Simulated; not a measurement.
# Layer-resolved density of states of Hf₂CCl₂ MXene bilayer

The density of states of Hf₂CCl₂ MXene bilayer, projected onto the atoms of each layer (r²SCAN-D4, 18 × 18 k-points in the plane). Symbols along the top name the layers, the dashed line is the Fermi level. The brightest or darkest 1 % of values share one colour.

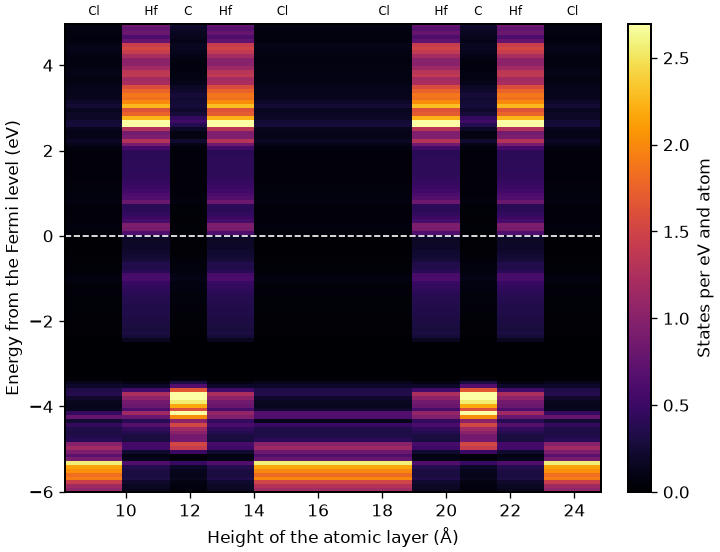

Within 1 eV of the Fermi level the Hf layers at 10.8, 13.1, 19.8 and 22.2 Å have the most states, 0.46 per eV and atom, and several layers, among them the Cl one at 14.9 Å, the fewest, 0.04. Spin–orbit coupling is left out. The sheet is a model: the run doesn't tell whether it can be made.

Values given without a source come from calculations.

Cost of the run (SCF, bands and DOS, r2SCAN-D4, Hf2CCl2, 10 atoms, k-mesh 18×18×1, cutoff 500 eV): 2.3 min of wall time on 4 threads of Arm Neoverse V1, shared host.
